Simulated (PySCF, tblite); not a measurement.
# C5H10O2Si2: geometry, infrared bands and NMR shifts

Aim: predict the infrared bands and NMR shifts of C5H10O2Si2 (`C#CC1([SiH2]O[SiH2]O)CC1`).

Programs: tblite 0.8.0 and PySCF 2.14.0, with density-fitted response routines of our own. Each step states its level of theory. These are calculated values for one molecule in the gas phase, unless marked as measured. Atoms are numbered from 0 throughout.

**1. The molecule as given**

19 atoms, charge 0, multiplicity 1; geometry from: force field or distance geometry start.

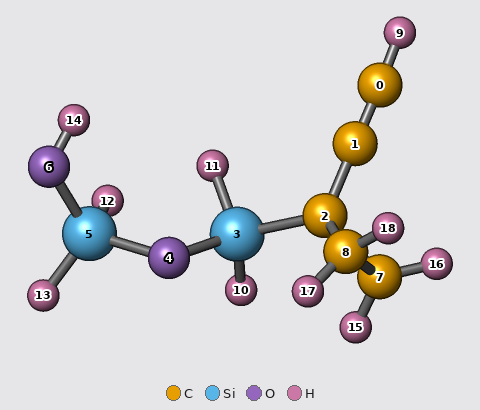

The starting geometry (carbon amber, silicon blue, oxygen purple, hydrogen pink), atoms numbered.

**2. Relaxing the molecule with GFN2-xTB**

Job settings and geometry (Å):

```
{"job": {"kind": "relax", "xc": "GFN2-xTB", "basis": "xTB"}, "charge": 0, "multiplicity": 1}
C      1.535700     2.935700     0.073200
C      1.395000     1.742000     0.121400
C      1.229900     0.273200     0.196100
Si    -0.398800    -0.313400    -0.479300
O     -1.292500    -1.283500     0.650500
Si    -2.951500    -1.089600     0.172800
O     -3.778200    -0.303100     1.445300
C      2.444900    -0.515100    -0.254100
C      1.988400    -0.504700     1.207200
H      1.620300     3.996000     0.023800
H     -0.290300    -1.059500    -1.737600
H     -1.239500     0.882000    -0.711000
H     -3.015700    -0.169400    -0.981000
H     -3.558500    -2.336900    -0.266100
H     -3.572300     0.672200     1.397800
H      2.160200    -1.433600    -0.807800
H      3.365100     0.023800    -0.492900
H      1.584500    -1.482800     1.606100
H      2.763600    -0.024200     1.858500
```

Started as:

```bash
$ OMP_NUM_THREADS=1 python probes_run.py task.json out
```

One launch serves the whole session: the jobs run in the order shown.

The log of the run:

```text
step      E/eV     max force
  0    -745.77810    3.237
  1    -746.22325    2.194
  2    -746.28355    6.379
  3    -746.44874    2.818
  4    -746.52560    1.010
  5    -746.57096    0.491
  6    -746.64628    1.091
  7    -746.70070    0.965
  8    -746.77088    0.616
  9    -746.81257    0.431
 10    -746.84961    0.477
 11    -746.88071    0.549
 12    -746.90727    0.570
 13    -746.93730    0.436
 14    -746.97254    0.414
 15    -747.00767    0.398
 16    -747.03840    0.401
 17    -747.05511    0.262
 18    -747.06512    0.266
 19    -747.07865    0.274
 20    -747.09037    0.317
 21    -747.09959    0.224
 22    -747.10710    0.184
 23    -747.11463    0.240
 24    -747.12260    0.341
 25    -747.12925    0.224
 26    -747.13325    0.175
 27    -747.13699    0.188
 28    -747.14368    0.247
 29    -747.15515    0.353
 30    -747.16960    0.381
 31    -747.18476    0.336
 32    -747.19884    0.226
 33    -747.21153    0.278
 34    -747.22425    0.316
 35    -747.23703    0.248
 36    -747.24707    0.244
 37    -747.25418    0.447
 38    -747.26518    0.255
 39    -747.27542    0.196
 40    -747.28074    0.169
 41    -747.28359    0.097
 42    -747.28588    0.087
 43    -747.28784    0.139
 44    -747.28944    0.111
 45    -747.29102    0.090
 46    -747.29271    0.093
 47    -747.29406    0.079
 48    -747.29484    0.064
 49    -747.29562    0.066
 50    -747.29615    0.060
 51    -747.29660    0.052
 52    -747.29704    0.057
 53    -747.29753    0.046
 54    -747.29798    0.046
 55    -747.29838    0.045
 56    -747.29875    0.040
 57    -747.29915    0.046
 58    -747.29955    0.039
 59    -747.29994    0.048
 60    -747.30040    0.055
 61    -747.30102    0.062
 62    -747.30177    0.069
 63    -747.30241    0.048
 64    -747.30282    0.042
 65    -747.30320    0.053
 66    -747.30372    0.066
 67    -747.30443    0.074
 68    -747.30513    0.059
 69    -747.30564    0.057
 70    -747.30605    0.056
 71    -747.30659    0.077
 72    -747.30748    0.094
 73    -747.30862    0.081
 74    -747.30930    0.052
 75    -747.30959    0.054
 76    -747.30985    0.041
 77    -747.31018    0.047
 78    -747.31064    0.050
 79    -747.31114    0.053
 80    -747.31159    0.046
 81    -747.31193    0.039
 82    -747.31224    0.050
 83    -747.31266    0.051
 84    -747.31331    0.072
 85    -747.31413    0.075
 86    -747.31484    0.055
 87    -747.31508    0.094
 88    -747.31566    0.061
 89    -747.31605    0.049
 90    -747.31724    0.078
 91    -747.31820    0.090
 92    -747.31900    0.073
 93    -747.31979    0.085
 94    -747.32017    0.066
 95    -747.32072    0.078
 96    -747.32141    0.078
 97    -747.32311    0.052
 98    -747.32373    0.101
 99    -747.32470    0.073
100    -747.32462    0.133
101    -747.32591    0.079
102    -747.32666    0.062
103    -747.32780    0.091
104    -747.32889    0.090
105    -747.32981    0.097
106    -747.33060    0.102
107    -747.33132    0.095
108    -747.33211    0.163
109    -747.33290    0.112
110    -747.33340    0.094
111    -747.33378    0.060
112    -747.33433    0.041
113    -747.33477    0.055
114    -747.33528    0.053
115    -747.33576    0.047
116    -747.33622    0.038
117    -747.33651    0.032
118    -747.33668    0.032
119    -747.33685    0.033
120    -747.33705    0.031
121    -747.33729    0.039
122    -747.33747    0.060
123    -747.33761    0.029
124    -747.33773    0.026
125    -747.33797    0.034
126    -747.33825    0.037
127    -747.33858    0.043
128    -747.33885    0.039
129    -747.33911    0.034
130    -747.33934    0.040
131    -747.33950    0.083
132    -747.33980    0.043
133    -747.34004    0.036
134    -747.34047    0.036
135    -747.34068    0.037
136    -747.34114    0.063
137    -747.34139    0.060
138    -747.34161    0.062
139    -747.34182    0.062
140    -747.34205    0.024
141    -747.34224    0.049
142    -747.34249    0.032
143    -747.34267    0.027
144    -747.34279    0.023
145    -747.34290    0.023
146    -747.34308    0.039
147    -747.34331    0.041
148    -747.34357    0.045
149    -747.34376    0.029
150    -747.34393    0.025
151    -747.34408    0.026
152    -747.34424    0.035
153    -747.34438    0.029
154    -747.34455    0.034
155    -747.34476    0.036
156    -747.34507    0.053
157    -747.34537    0.081
158    -747.34575    0.044
159    -747.34617    0.038
160    -747.34654    0.061
161    -747.34701    0.066
162    -747.34753    0.058
163    -747.34796    0.050
164    -747.34838    0.065
165    -747.34877    0.068
166    -747.34944    0.058
167    -747.34992    0.065
168    -747.35069    0.064
169    -747.35151    0.097
170    -747.35259    0.072
171    -747.35379    0.078
172    -747.35561    0.106
173    -747.35693    0.089
174    -747.35893    0.097
175    -747.36159    0.134
176    -747.35855    0.294
177    -747.36596    0.112
178    -747.36875    0.094
179    -747.37412    0.230
180    -747.37724    0.113
181    -747.37937    0.148
182    -747.38117    0.208
183    -747.38299    0.114
184    -747.38451    0.166
185    -747.38651    0.080
186    -747.38768    0.221
187    -747.39143    0.209
188    -747.39463    0.199
189    -747.39884    0.129
190    -747.40138    0.173
191    -747.40322    0.188
192    -747.40538    0.089
193    -747.40800    0.203
194    -747.40954    0.336
195    -747.41173    0.272
196    -747.41378    0.158
197    -747.41458    0.094
198    -747.41532    0.082
199    -747.41580    0.079
200    -747.41623    0.082
201    -747.41667    0.059
202    -747.41709    0.069
203    -747.41770    0.077
204    -747.41842    0.097
205    -747.41916    0.074
206    -747.41968    0.079
207    -747.41999    0.063
208    -747.42024    0.060
209    -747.42057    0.052
210    -747.42102    0.050
211    -747.42149    0.051
212    -747.42203    0.054
213    -747.42267    0.056
214    -747.42329    0.052
215    -747.42382    0.060
216    -747.42437    0.065
217    -747.42506    0.062
218    -747.42587    0.053
219    -747.42650    0.088
220    -747.42700    0.084
221    -747.42738    0.063
222    -747.42799    0.059
223    -747.42831    0.060
224    -747.42873    0.066
225    -747.42895    0.072
226    -747.42924    0.096
227    -747.42959    0.109
228    -747.43010    0.119
229    -747.43079    0.084
230    -747.43134    0.075
231    -747.43187    0.063
232    -747.43264    0.062
233    -747.43359    0.065
234    -747.43476    0.116
235    -747.43620    0.119
236    -747.43593    0.338
237    -747.43910    0.209
238    -747.44059    0.108
239    -747.44326    0.107
240    -747.44425    0.088
241    -747.44493    0.065
242    -747.44559    0.056
243    -747.44610    0.097
244    -747.44653    0.045
245    -747.44686    0.031
246    -747.44707    0.040
247    -747.44718    0.053
248    -747.44726    0.040
249    -747.44737    0.019
250    -747.44747    0.022
251    -747.44760    0.036
252    -747.44771    0.045
253    -747.44783    0.057
254    -747.44797    0.047
255    -747.44811    0.038
256    -747.44823    0.027
257    -747.44832    0.024
258    -747.44840    0.023
259    -747.44848    0.015
260    -747.44853    0.015
261    -747.44857    0.018
262    -747.44861    0.020
263    -747.44864    0.019
264    -747.44866    0.016
265    -747.44868    0.014
266    -747.44871    0.018
267    -747.44874    0.021
268    -747.44881    0.022
269    -747.44890    0.026
270    -747.44901    0.026
271    -747.44912    0.031
272    -747.44927    0.036
273    -747.44944    0.042
274    -747.44963    0.039
275    -747.44974    0.040
276    -747.44989    0.021
277    -747.44998    0.021
278    -747.45011    0.023
279    -747.45017    0.022
280    -747.45024    0.013
281    -747.45026    0.010
282    -747.45028    0.012
283    -747.45029    0.014
284    -747.45031    0.012
285    -747.45033    0.013
286    -747.45036    0.012
287    -747.45038    0.010
```

Relaxation path: (not every step is listed)

| step | energy from step 0 (eV) | largest force (eV/Å) |
| --- | --- | --- |
| 0 | 0.0000 | 3.2367 |
| 1 | -0.4452 | 2.1941 |
| 2 | -0.5054 | 6.3787 |
| 3 | -0.6706 | 2.8178 |
| 4 | -0.7475 | 1.0102 |
| 5 | -0.7929 | 0.4912 |
| 6 | -0.8682 | 1.0907 |
| 7 | -0.9226 | 0.9652 |
| 8 | -0.9928 | 0.6160 |
| 35 | -1.4589 | 0.2475 |
| 62 | -1.5237 | 0.0693 |
| 89 | -1.5380 | 0.0493 |
| 116 | -1.5581 | 0.0383 |
| 143 | -1.5646 | 0.0266 |
| 170 | -1.5745 | 0.0716 |
| 197 | -1.6365 | 0.0937 |
| 224 | -1.6506 | 0.0658 |
| 251 | -1.6695 | 0.0364 |
| 278 | -1.6720 | 0.0232 |
| 282 | -1.6722 | 0.0117 |
| 283 | -1.6722 | 0.0137 |
| 284 | -1.6722 | 0.0116 |
| 285 | -1.6722 | 0.0132 |
| 286 | -1.6723 | 0.0119 |
| 287 | -1.6723 | 0.0100 |

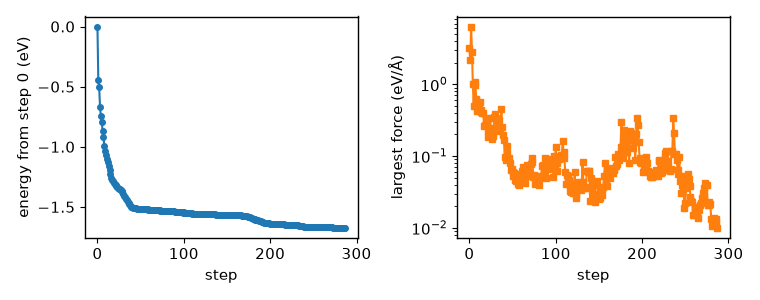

Energy and largest force along the relaxation.

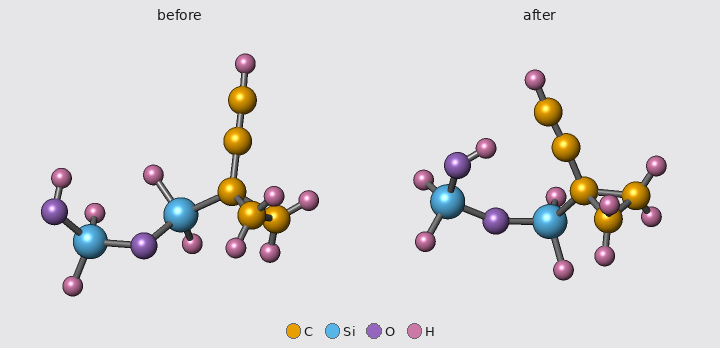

Before and after, at one scale.

Close pairs (by a distance rule), those that changed most:

| bond | before (Å) | after (Å) | change (Å) |
| --- | --- | --- | --- |
| Si3–O4 | 1.737 | 1.607 | -0.130 |
| O4–Si5 | 1.737 | 1.635 | -0.102 |
| Si5–O6 | 1.709 | 1.613 | -0.097 |
| C1–C2 | 1.480 | 1.425 | -0.055 |
| C8–H17 | 1.131 | 1.080 | -0.051 |
| C7–C8 | 1.531 | 1.489 | -0.042 |
| C2–Si3 | 1.858 | 1.899 | +0.041 |
| C8–H18 | 1.121 | 1.081 | -0.040 |

The next job starts from the end point, and lists it.

**3. Infrared spectrum with GFN2-xTB**

Job settings and geometry (Å):

```
{"job": {"kind": "ir", "xc": "GFN2-xTB", "basis": "xTB"}, "charge": 0, "multiplicity": 1}
C      0.197711     2.229765     1.098154
C      0.624768     1.229649     0.586364
C      1.043583     0.005449    -0.010882
Si    -0.188284    -0.765030    -1.234338
O     -1.664523    -0.769160    -0.600250
Si    -2.917736    -0.252423     0.314345
O     -2.408977     0.697824     1.513774
C      2.522863    -0.147099    -0.278256
C      1.903318    -0.895688     0.849634
H     -0.105518     3.136550     1.531332
H      0.164211    -2.165919    -1.455859
H     -0.216168     0.042418    -2.454710
H     -3.785907     0.468760    -0.610791
H     -3.474372    -1.448656     0.924502
H     -1.576727     1.182502     1.449103
H      2.814789    -0.693307    -1.163001
H      3.169087     0.687424    -0.047142
H      1.771170    -1.962976     0.752676
H      2.116908    -0.570833     1.858213
```

The log of the run:

```text
mode    cm-1     km/mol
  1      18.8      0.23
  2      30.4      0.48
  3      53.8      4.93
  4     107.6      0.61
  5     121.4      5.20
  6     160.2      1.61
  7     186.1      0.33
  8     229.4      0.81
  9     249.8      4.07
 10     292.9     20.39
 11     344.2    104.35
 12     418.8      6.28
 13     456.0      5.25
 14     518.9     46.51
 15     530.0     56.33
 16     564.5     27.33
 17     579.7    115.84
 18     598.8      0.42
 19     610.0     56.91
 20     648.6     12.84
 21     664.7     40.75
 22     732.1    283.13
 23     764.5    274.82
 24     770.7    251.68
 25     794.4    161.27
 26     803.1      3.46
 27     848.2    293.11
 28     881.1     31.51
 29     922.0      1.12
 30     939.8    198.13
 31     950.0      3.82
 32    1036.0     18.95
 33    1066.4      0.88
 34    1068.5     10.87
 35    1095.7    576.77
 36    1149.2      0.18
 37    1208.1     26.95
 38    1338.0      8.44
 39    1439.1      0.05
 40    1480.8      0.66
 41    2248.1    241.97
 42    2254.7     99.75
 43    2270.7    493.94
 44    2274.0    164.93
 45    2328.6    215.99
 46    3077.3     13.17
 47    3080.6     16.27
 48    3082.7     30.06
 49    3098.2     55.56
 50    3385.3    124.48
 51    3389.5    240.22
```

Which atoms move in the most intense modes:

| cm⁻¹ | km/mol | atoms |
| --- | --- | --- |
| 732 | 283.1 | H12 38 %, H13 25 %, H10 11 %, H11 11 % |
| 764 | 274.8 | H10 43 %, H11 41 % |
| 771 | 251.7 | H10 27 %, H11 26 %, H12 12 % |
| 848 | 293.1 | H14 65 % |
| 1096 | 576.8 | O4 78 %, Si3 14 % |
| 2248 | 242.0 | H11 75 %, H10 12 % |
| 2271 | 493.9 | H12 79 %, H10 14 % |
| 3390 | 240.2 | H14 64 %, H9 27 % |

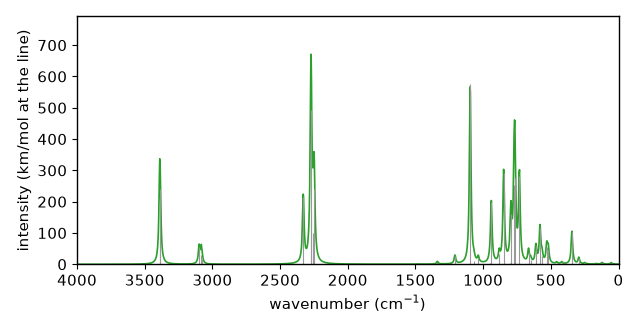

The infrared spectrum from these modes, unscaled. Lines are broadened to a width of 14 cm⁻¹ (Lorentzian).

**4. Chemical shifts: PBE0/pcSseg-1**

Settings changed since step 3:

```diff
@@ -1,2 +1,2 @@
-{"job": {"kind": "ir", "xc": "GFN2-xTB", "basis": "xTB"}, "charge": 0, "multiplicity": 1}
+{"job": {"kind": "nmr", "xc": "PBE0", "basis": "pcSseg-1"}, "charge": 0, "multiplicity": 1}
 C      0.197711     2.229765     1.098154
```

Level: GIAO PBE0/pcSseg-1 NMR shielding, non-relativistic, gas phase.

The log of the run:

```text
coarse grid: 17056 points
cycle   1  E = -925.0420779557  dE =  1.412e+00  |g| = 1.035e+00  |ddm| = 4.200e+00
cycle   2  E = -924.8056731989  dE =  2.364e-01  |g| = 1.532e+00  |ddm| = 2.289e+00
cycle   3  E = -925.2313942266  dE = -4.257e-01  |g| = 1.223e-01  |ddm| = 1.626e+00
cycle   4  E = -925.2339823970  dE = -2.588e-03  |g| = 5.613e-02  |ddm| = 1.657e-01
cycle   5  E = -925.2345572370  dE = -5.748e-04  |g| = 2.488e-02  |ddm| = 6.508e-02
cycle   6  E = -925.2346798590  dE = -1.226e-04  |g| = 7.541e-03  |ddm| = 2.306e-02
cycle   7  E = -925.2346929419  dE = -1.308e-05  |g| = 2.510e-03  |ddm| = 7.008e-03
cycle   8  E = -925.2346942321  dE = -1.290e-06  |g| = 4.254e-04  |ddm| = 2.355e-03
final grid: 156032 points
cycle   9  E = -925.3082686197  dE = -3.172e-05  |g| = 1.038e-02  |ddm| = 5.115e-02
cycle  10  E = -925.3082442274  dE =  2.439e-05  |g| = 1.519e-02  |ddm| = 2.171e-02
cycle  11  E = -925.3082895819  dE = -4.535e-05  |g| = 2.078e-03  |ddm| = 1.361e-02
cycle  12  E = -925.3082905526  dE = -9.707e-07  |g| = 5.461e-04  |ddm| = 1.816e-03
cycle  13  E = -925.3082906174  dE = -6.481e-08  |g| = 1.653e-04  |ddm| = 6.299e-04
cycle  14  E = -925.3082906235  dE = -6.062e-09  |g| = 4.443e-05  |ddm| = 1.842e-04
cycle  15  E = -925.3082906238  dE = -3.345e-10  |g| = 1.432e-05  |ddm| = 4.315e-05
converged SCF energy = -925.3082906238

GIAO shielding tensors (ppm)
atom      isotropic    diamagn.    paramagn.     s11        s22        s33       span
  0 C      118.535     261.879    -143.344     43.104     50.717    261.784    218.680
  1 C       84.564     256.555    -171.991    -20.658     -8.823    283.173    303.831
  2 C      186.690     254.941     -68.251    155.524    173.638    230.909     75.385
  3 Si     370.271     880.830    -510.560    342.131    361.820    406.860     64.729
  4 O      273.782     401.236    -127.454    225.490    238.418    357.438    131.948
  5 Si     388.746     880.710    -491.964    372.439    392.711    401.088     28.649
  6 O      265.195     395.156    -129.961    194.330    268.040    333.215    138.885
  7 C      175.397     254.275     -78.877    146.511    175.973    203.709     57.198
  8 C      168.776     249.781     -81.006    131.885    173.860    200.582     68.697
  9 H       30.386      35.463      -5.077     23.898     25.479     41.781     17.883
 10 H       27.161      30.096      -2.935     22.996     26.200     32.287      9.290
 11 H       26.360      29.827      -3.467     22.129     25.243     31.710      9.581
 12 H       26.539      28.810      -2.270     22.984     24.110     32.524      9.541
 13 H       26.827      28.918      -2.091     23.340     24.125     33.017      9.677
 14 H       27.265      35.077      -7.812     15.722     20.847     45.227     29.504
 15 H       31.144      31.066       0.078     24.980     27.737     40.715     15.735
 16 H       30.659      31.130      -0.471     24.963     27.580     39.434     14.471
 17 H       30.788      31.155      -0.367     25.149     27.231     39.984     14.835
 18 H       30.558      30.993      -0.434     25.337     27.484     38.854     13.518
```

Run time: 2.2 min. Hardware: 1 thread of Intel Xeon at 2.50GHz, shared host; peak memory 0.96 GiB.

Shifts follow as δ = σ(reference) − σ, with reference shieldings (ppm) from runs at the same level and on the same kind of geometry: ¹H TMS 31.72, ¹³C TMS 186.9, ²⁹Si TMS 349.2, ¹⁷O H2O 336.1. The references are single molecules in the gas phase, so shifts against H2O, NH3 or PH3 are not on the usual liquid scales. Atoms listed in one row are averaged.

| atoms | environment | σ (ppm) | δ (ppm) | δ scaled to CDCl3 |
| --- | --- | --- | --- | --- |
| C1 | alkyne carbon | 84.6 | 102.4 | 98.0 |
| C0 | terminal alkyne carbon | 118.5 | 68.4 | 64.8 |
| C7, C8 | three-membered-ring carbon | 172.1 | 14.8 | 12.6 |
| C2 | three-membered-ring carbon | 186.7 | 0.2 | -1.7 |
| H12, H13 | hydrogen on a silicon bonded to 2 O | 26.68 | 5.03 | – |
| H10, H11 | hydrogen on a silicon bonded to C, O | 26.76 | 4.96 | – |
| H14 | hydrogen on an oxygen bonded to Si | 27.27 | 4.45 | – |
| H9 | hydrogen on a terminal alkyne carbon | 30.39 | 1.33 | 1.36 |
| H16, H18 | hydrogen on a three-membered-ring carbon | 30.61 | 1.11 | 1.15 |
| H15, H17 | hydrogen on a three-membered-ring carbon | 30.97 | 0.75 | 0.81 |
| Si3 | silicon bonded to C, O, 2 H | 370.3 | -21.1 | – |
| Si5 | silicon bonded to 2 O, 2 H | 388.7 | -39.6 | – |
| O6 | oxygen bonded to Si, H | 265.2 | 70.9 | – |
| O4 | oxygen bonded to 2 Si | 273.8 | 62.3 | – |

The scaled column applies a straight-line fit of computed shieldings to shifts measured in CDCl3 (root-mean-square error 0.16 ppm for H, 1.9 ppm for C).

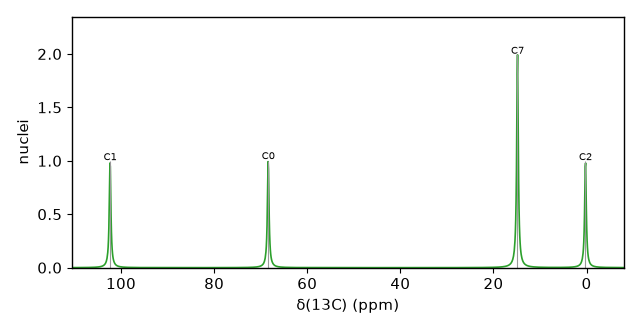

¹³C lines at the computed shifts, without couplings. Lines are broadened to a width of 0.41 ppm (Lorentzian).

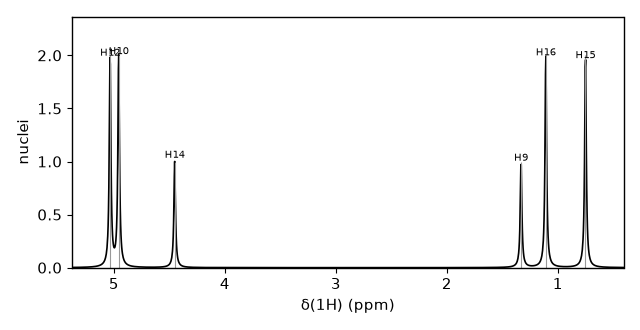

¹H lines at the computed shifts, without couplings. Lines are broadened to a width of 0.02 ppm (Lorentzian).

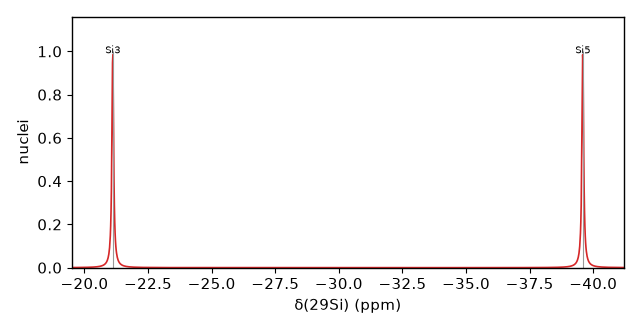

²⁹Si lines at the computed shifts, without couplings. Lines are broadened to a width of 0.08 ppm (Lorentzian).

The run also stored atomic charges by several schemes (e):

| atoms | Mulliken | IAO | Hirshfeld | ESP fit |
| --- | --- | --- | --- | --- |
| C0 | -0.44 | -0.29 | -0.11 | -0.54 |
| C1 | 0.43 | 0.00 | -0.01 | 0.18 |
| C2 | -0.75 | -0.31 | -0.08 | -0.15 |
| Si3 | 0.99 | 1.04 | 0.41 | 0.58 |
| O4 | -0.72 | -0.89 | -0.30 | -0.52 |
| Si5 | 1.01 | 1.23 | 0.45 | 0.89 |
| O6 | -0.57 | -0.80 | -0.32 | -0.70 |
| C7, C8 | -0.13 | -0.26 | -0.07 | -0.28 |

Mulliken charges:

C0 -0.44; C1 0.43; C2 -0.75; Si3 0.99; O4 -0.72; Si5 1.01; O6 -0.57; C7 -0.14; C8 -0.13; H9 0.05; H10 -0.14; H11 -0.11; H12 -0.17; H13 -0.16; H14 0.26; H15 0.14; H16 0.15; H17 0.14; H18 0.14

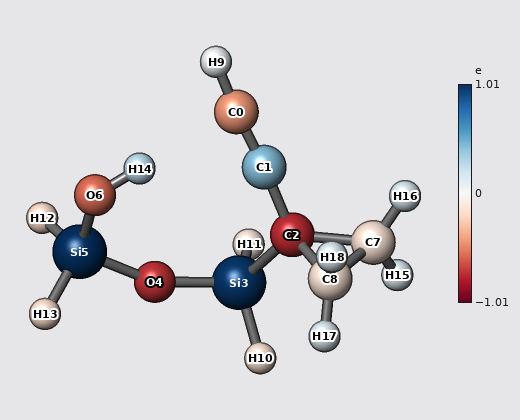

Mulliken charges, as colours on the atoms.

Mayer bond orders: C0–C1 2.38, C1–C2 1.03, C2–Si3 0.76, Si3–O4 1.00, O4–Si5 0.89, Si5–O6 1.08, C2–C7 0.93, C7–C8 0.97, C8–C2 0.93.

Ring of atoms C2, C7, C8: NICS(0) -45.2, NICS(1) -8.7, NICS(1)zz -23.0 ppm.

In rings of three or four atoms NICS is ruled by the nearby σ bonds, so it says little on aromaticity.

**5. Outcome**

```
                                 quantity                                   value
strongest single infrared mode (GFN2-xTB)                   1096 cm⁻¹, 577 km/mol
             zero-point energy (GFN2-xTB)                           81.7 kcal/mol
   ¹³C shifts against TMS (PBE0/pcSseg-1)              102.4, 68.4, 14.8, 0.2 ppm
    ¹H shifts against TMS (PBE0/pcSseg-1)  5.03, 4.96, 4.45, 1.33, 1.11, 0.75 ppm
  ²⁹Si shifts against TMS (PBE0/pcSseg-1)                        -21.1, -39.6 ppm
   ¹⁷O shifts against H2O (PBE0/pcSseg-1)                          70.9, 62.3 ppm
```

In words: Over 287 steps the energy fell by 1.672 eV; of the bonded pairs, Si3–O4 changed most, 1.737 to 1.607 Å. All 51 modes are real, so the xTB geometry is a minimum. The strongest single mode, at 1096 cm⁻¹, moves mainly O4. GFN2-xTB is a fitted tight-binding method: band positions and strengths are rough. Its intensities can rank the bands wrongly. At PBE0/pcSseg-1: The largest span, 304 ppm, is at C1, where the paramagnetic term is -172 ppm.
